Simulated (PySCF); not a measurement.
## Run report: C3H6OS2, NMR shielding calculation

The run: NMR shielding calculation of C3H6OS2. Method and program: GIAO PBE0/pcSseg-1 NMR shielding, non-relativistic, gas phase (PySCF 2.14.0).

The geometry comes from this level: GFN2-xTB, coordinate held. Figures and captions count atoms from 1; the log counts them from 0 in places.

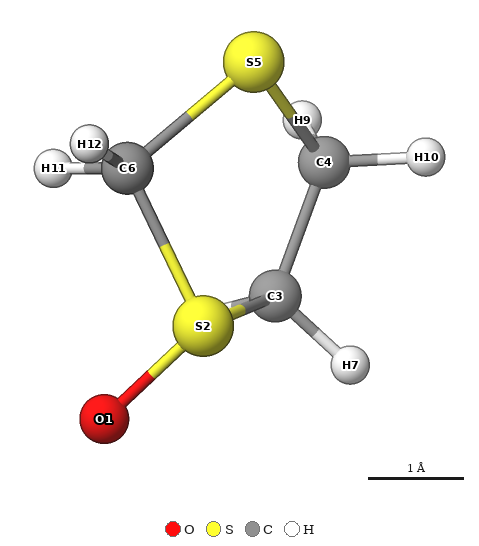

Fig. 1: The structure as given in the input (ball-and-stick view, seen at a tilt; atoms are numbered from 1 in the order of the input). Bond lengths as drawn: C–C 1.51 Å, C–H 1.09 Å, C–S 1.79 to 1.87 Å and O–S 1.46 Å.

Input
```
{"job": {"kind": "nmr", "xc": "PBE0", "basis": "pcSseg-1", "every": 2, "pop": false}, "charge": 0, "multiplicity": 1}
O      1.196303     2.211953     0.484410
S      0.609941     0.976042     0.987752
C     -0.882288     0.657043    -0.084641
C     -1.146111    -0.826028    -0.220293
S      0.346119    -1.801690     0.244988
C      1.489028    -0.424037     0.142060
H     -1.722198     1.175910     0.373042
H     -0.647935     1.129982    -1.037886
H     -1.410743    -1.097299    -1.242084
H     -1.933565    -1.167331     0.449607
H      1.724735    -0.145618    -0.884087
H      2.392934    -0.675442     0.689346
```

The first line tells a small driver script what to run in PySCF; the rest is the geometry in Å.

Run on 1 CPU thread, shared host.

Command:
```bash
OMP_NUM_THREADS=1 python <driver script> task.json out
```

The program's output
```
coarse grid: 11312 points
cycle   1  E = -988.7280997374  dE =  1.068e+00  |g| = 8.598e-01  |ddm| = 3.438e+00
cycle   2  E = -987.9290775026  dE =  7.990e-01  |g| = 2.120e+00  |ddm| = 3.825e+00
cycle   3  E = -988.8625776614  dE = -9.335e-01  |g| = 1.844e-01  |ddm| = 3.278e+00
cycle   4  E = -988.8686226434  dE = -6.045e-03  |g| = 1.127e-01  |ddm| = 3.337e-01
cycle   5  E = -988.8716965454  dE = -3.074e-03  |g| = 1.891e-02  |ddm| = 1.302e-01
cycle   6  E = -988.8717860199  dE = -8.947e-05  |g| = 5.926e-03  |ddm| = 3.186e-02
cycle   7  E = -988.8717942126  dE = -8.193e-06  |g| = 1.386e-03  |ddm| = 7.917e-03
final grid: 100560 points
cycle   8  E = -988.9231375948  dE = -1.088e-05  |g| = 1.160e-02  |ddm| = 2.625e-02
cycle   9  E = -988.9230724467  dE =  6.515e-05  |g| = 2.081e-02  |ddm| = 3.185e-02
cycle  10  E = -988.9231657563  dE = -9.331e-05  |g| = 2.691e-03  |ddm| = 2.271e-02
cycle  11  E = -988.9231671253  dE = -1.369e-06  |g| = 3.010e-04  |ddm| = 2.457e-03
cycle  12  E = -988.9231671481  dE = -2.282e-08  |g| = 8.256e-05  |ddm| = 4.085e-04
cycle  13  E = -988.9231671496  dE = -1.465e-09  |g| = 1.985e-05  |ddm| = 1.078e-04
cycle  14  E = -988.9231671497  dE = -1.066e-10  |g| = 5.360e-06  |ddm| = 3.689e-05
```

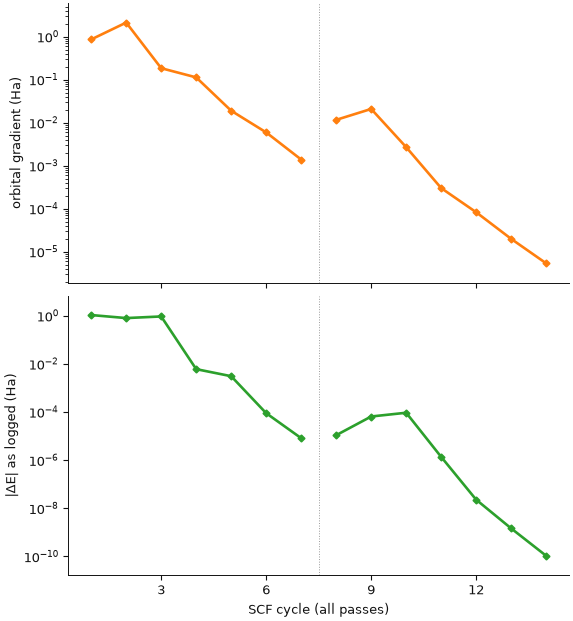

Fig. 2: Convergence of the self-consistent field: orbital gradient and size of the energy change against the SCF cycle. The dotted line marks the change from a coarse to the final integration grid. The first 7 cycles use a coarse grid, the final grid takes over at cycle 8, and the field converges after 14 cycles in all.

```
converged SCF energy = -988.9231671497

GIAO shielding tensors (ppm)
atom      isotropic    diamagn.    paramagn.     s11        s22        s33       span
  0 O      231.598     394.404    -162.806     30.561    258.219    406.013    375.452
  1 S      119.730    1050.925    -931.195    -47.858     86.036    321.012    368.870
  2 C      126.138     252.357    -126.218     79.162    125.399    173.854     94.691
  3 C      157.556     248.522     -90.966    125.365    168.573    178.732     53.367
  4 S      551.283    1054.631    -503.349    322.827    515.321    815.700    492.873
  5 C      125.681     256.069    -130.389     89.577    122.804    164.661     75.085
  6 H       28.233      29.796      -1.563     24.974     26.957     32.770      7.796
  7 H       29.183      30.985      -1.802     25.713     27.678     34.158      8.444
  8 H       28.349      29.026      -0.677     22.483     26.488     36.077     13.594
  9 H       28.849      28.985      -0.136     23.411     26.698     36.437     13.026
 10 H       28.156      30.985      -2.829     23.851     26.578     34.039     10.187
 11 H       27.949      29.856      -1.907     24.376     25.915     33.557      9.181
```

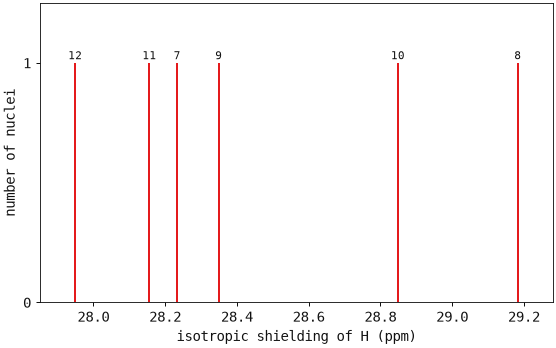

Fig. 3: Isotropic shieldings of the hydrogen nuclei in this fixed geometry, labelled by atom number; shielding grows to the right, so chemical shift grows to the left. The least shielded is H12 (27.9 ppm), the most shielded H8 (29.2 ppm).

Results in brief

| quantity | value |
| --- | --- |
| outcome | converged |
| total energy | −988.923167 hartree |
| HOMO | −6.84 eV |
| LUMO | −0.10 eV |
| dipole moment | 2.78 D |
| isotropic shielding, O | 231.6 ppm |
| isotropic shielding, S | 119.7 to 551.3 ppm |
| isotropic shielding, C | 125.7 to 157.6 ppm |
| isotropic shielding, H | 27.9 to 29.2 ppm |
| wall time | 23 s |
| peak memory | 0.8 GiB |

Hardware: one thread of Arm Neoverse N1. The machine was shared with other jobs.
